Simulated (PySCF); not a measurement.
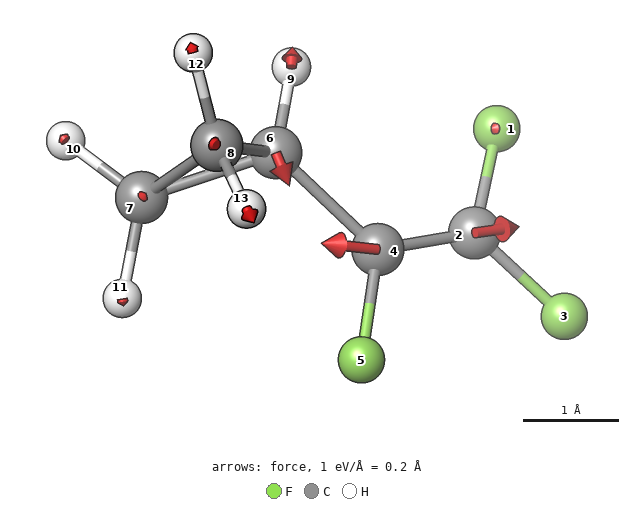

Starting geometry of C₅H₅F₃ with the computed forces as red arrows. The picture is a ball-and-stick view, seen at a tilt.

The start comes from GFN2-xTB. Its atoms were then displaced at random by about 0.01 Å.

Theory: PBE0-D3(BJ)/def2-SVP geometry optimisation, gas phase (PySCF 2.14.0, density-fitted response routines). 

> What follows when this structure is relaxed?

It isn't relaxed: the largest force vector, on C4, is 3.57 eV/Å. The final displacements follow the starting forces only in part (cosine between the two patterns 0.42). Over 9 geometry steps the energy falls by 3.18 kcal/mol. The atom that moves furthest after the best rigid fit is F1 (0.059 Å). By element the largest moves are F 0.059 Å, H 0.047 Å, C 0.034 Å. Among the contacts that change: C2–C4 1.295 → 1.333 Å, C4–C6 1.504 → 1.468 Å, C6–H9 1.060 → 1.092 Å, C8–H13 1.067 → 1.093 Å. Bond angles that change, for instance: C6–C8–H13 120.1° → 117.2°, H12–C8–H13 112.0° → 114.8°, C2–C4–F5 120.7° → 118.2°. Cost: 2.6 min on 1 thread of AMD EPYC (shared host).
